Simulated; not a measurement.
## What a change does: single-point calculation on Si₉

System: Si₉, multiplicity 3.
Method of the first run: UKS LC-wPBE/def2-TZVPD.

The geometry comes from this level: PBE-D4/def2-SVP. Text and figures count atoms from 1; the logs count them from 0 in places.

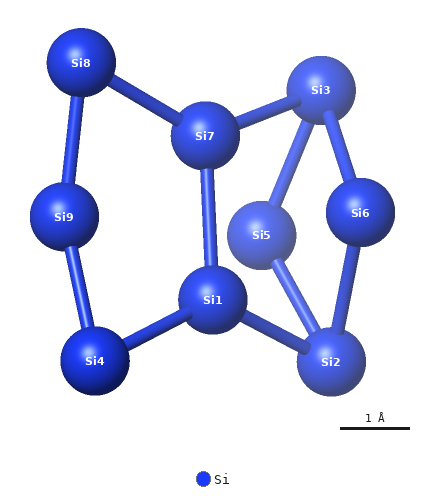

Fig. 1: The structure as given in the input (ball-and-stick view, seen at a tilt; atoms are numbered from 1 in the order of the input).

Input file, the first run:
```yaml
crystal:
  periodic: [false, false, false]
  atoms:
    - {symbol: Si, position_ang: [-1.099148, 0.555818, -0.118154]}
    - {symbol: Si, position_ang: [-2.240909, -1.056587, -1.423231]}
    - {symbol: Si, position_ang: [1.358760, -2.487871, -0.364840]}
    - {symbol: Si, position_ang: [-1.494596, 2.798472, 0.485946]}
    - {symbol: Si, position_ang: [0.081852, -1.110096, -1.780027]}
    - {symbol: Si, position_ang: [-0.892436, -1.883589, 0.499525]}
    - {symbol: Si, position_ang: [1.090674, -0.299052, 0.496078]}
    - {symbol: Si, position_ang: [2.491429, 1.242949, 1.596603]}
    - {symbol: Si, position_ang: [0.704394, 2.239955, 0.608101]}
basis:
  gaussian: {orbitals: def2-TZVPD, initial_orbitals: start.molden}
magnetization: {spin_polarized: true, initial_magnetization: 2}
hamiltonian: {xc: {name: LC-wPBE}}
scf: {omitted_lower_state_checks: [starts]}
output: {orbitals: {seedname: orbitals}}
```

Command:
```bash
dft run in.yaml --threads 4 --pin off --events-out ev --progress --plain --max-ram 6963MiB
```

Hardware: 4 threads of Arm Neoverse V1, 23 GiB of memory available, shared host.

Output (the first run):
```
Functional definition: LC-wPBE
  parameter omega = 0.4/bohr
  exchange = pbe_x_sr(omega) + exact_x_lr(omega)
  correlation = pbe_c
these checks for a lower state are left out or cut short: starts
2475 factors; their error is unknown
912 factors; integrals over basis functions are off by at most 4.1e-5 eV
mean field evaluation 1: about -70870.4175 eV, gradient 1.2e1 eV
mean field evaluation 2: about -70870.8693 eV, gradient 6.7e-1 eV
mean field evaluation 4: about -70870.8716 eV, gradient 8.8e-2 eV
mean field evaluation 8: about -70870.8717 eV, gradient 1.8e-5 eV
mean field -70870.87166550 eV, -2604.4564957050 hartree, gradient 1.8e-5 eV, S^2 2.053842; 0 other end points of the search recorded, 0 dependent functions left out
reference -70870.87166551 eV, -2604.4564957052 hartree; 64, 62 occupied and 323, 325 virtual orbitals, 2475 factors
Total energy: -70870.87166551 eV, -2604.4564957052 hartree
Checks for a lower state left out: starts
```

The second run used a changed input.

The two runs side by side:

| quantity | the first run | the second run |
| --- | --- | --- |
| outcome | converged | converged |
| total energy (hartree) | −2604.456496 | −2604.452196 |
| HOMO (eV) | −7.75 | −7.67 |
| LUMO (eV) | −2.64 | −2.74 |
| ⟨S²⟩ | 2.054 | – |
| basis functions | 387 | 387 |
| wall time (shared host) | 99 s | 25 s |

What was changed in the input?

The change (lines with − go, lines with + come):
```diff
-magnetization: {spin_polarized: true, initial_magnetization: 2}
```

With the same method and basis, the second run lies 2.7 kcal/mol higher. The HOMO goes from −7.75 to −7.67 eV. The LUMO goes from −2.64 to −2.74 eV. On the same kind of shared host the second run took about 0.25 times as long.

Output (the second run):
```
Functional definition: LC-wPBE
  parameter omega = 0.4/bohr
  exchange = pbe_x_sr(omega) + exact_x_lr(omega)
  correlation = pbe_c
these checks for a lower state are left out or cut short: starts
2475 factors; their error is unknown
912 factors; integrals over basis functions are off by at most 4.1e-5 eV
mean field evaluation 1: about -70870.2581 eV, gradient 1.7e1 eV
mean field evaluation 2: about -70870.7493 eV, gradient 7.9e-1 eV
mean field evaluation 4: about -70870.7546 eV, gradient 1.5e-1 eV
mean field evaluation 8: about -70870.7547 eV, gradient 1.4e-5 eV
mean field -70870.75465991 eV, -2604.4521958287 hartree, gradient 1.4e-5 eV, S^2 0.000000; 0 other end points of the search recorded, 0 dependent functions left out
reference -70870.75465991 eV, -2604.4521958290 hartree; 63, 63 occupied and 324, 324 virtual orbitals, 2475 factors
Total energy: -70870.75465991 eV, -2604.4521958290 hartree
Checks for a lower state left out: starts
```
